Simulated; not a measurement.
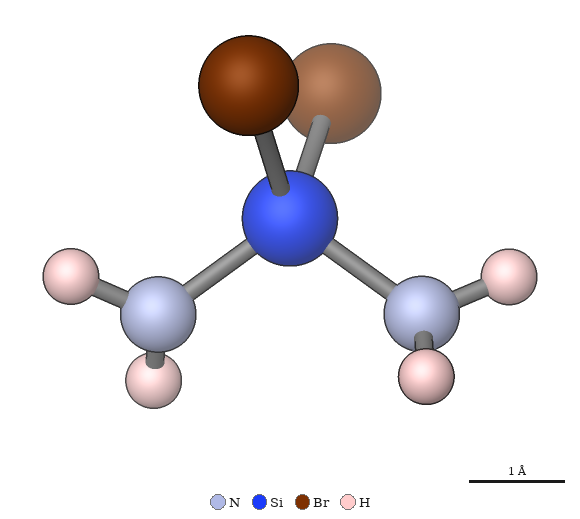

This is the input geometry for a relaxation of SiN$_{2}$H$_{4}$Br$_{2}$. The picture is a ball-and-stick view, seen face on.

The start comes from PBE-D4/def2-SVP.

Computed with RKS PBE0-D4/def2-TZVP.

Input file:
```yaml
crystal:
  periodic: [false, false, false]
  atoms:
    - {symbol: N, position_ang: [-0.010553, 1.408296, -0.519323]}
    - {symbol: Si, position_ang: [0.313867, -0.247735, -0.194080]}
    - {symbol: N, position_ang: [-0.774851, -0.775438, 1.026347]}
    - {symbol: Br, position_ang: [2.518785, -0.296705, 0.286588]}
    - {symbol: Br, position_ang: [0.006871, -1.715959, -1.880688]}
    - {symbol: H, position_ang: [-0.956781, 1.667293, -0.812282]}
    - {symbol: H, position_ang: [0.699649, 1.968443, -0.996462]}
    - {symbol: H, position_ang: [-0.776898, -0.276379, 1.920312]}
    - {symbol: H, position_ang: [-0.931589, -1.778115, 1.152488]}
basis:
  gaussian: {orbitals: def2-TZVP}
hamiltonian: {xc: pbe0, dispersion: d4}
relax: {f_tol: 0.005, max_steps: 150}
```

Launched with:
```bash
dft run in.yaml --threads 4 --pin off --events-out ev --progress --plain --max-ram 11315MiB
```

Question: Predict the outcome.

Answer: The energy falls by 0.059 eV in 6 accepted moves (7 points after the start). The largest force component goes from 0.65 to 0.0025 eV/Å. The line search rejected the trial step at point 5 of the run, counted from 0. The largest moves after the best rigid fit, 0.038 Å, are those of N1 and N3. Largest moves by element: N 0.038 Å, H 0.035 Å, Br 0.031 Å, Si 0.001 Å. Near-neighbour distances that change, for instance: Si2–Br4 2.257 → 2.227 Å, N1–Si2 1.719 → 1.690 Å, N1–H6 1.024 → 1.008 Å. Cost: 57 s on 4 threads of Arm Neoverse V1 (shared host).

History of the run:

```csv
step,"E − E(0), eV","largest force component, eV/Å",note
0,0.0000,0.6468,
1,-0.0498,0.2642,
2,-0.0560,0.1109,
3,-0.0573,0.0398,
4,-0.0584,0.0431,
5,-0.0582,0.0298,rejected
6,-0.0586,0.0308,
7,-0.0587,0.0025,
```

Final geometry:

```xyz
9

N    -0.0112    1.3748   -0.5367
Si    0.3140   -0.2484   -0.1950
N    -0.7379   -0.7707    1.0207
Br    2.4903   -0.2932    0.2761
Br    0.0120   -1.7016   -1.8555
H    -0.9483    1.6540   -0.7810
H     0.6892    1.9526   -0.9712
H    -0.7850   -0.2627    1.8900
H    -0.9346   -1.7511    1.1356
```
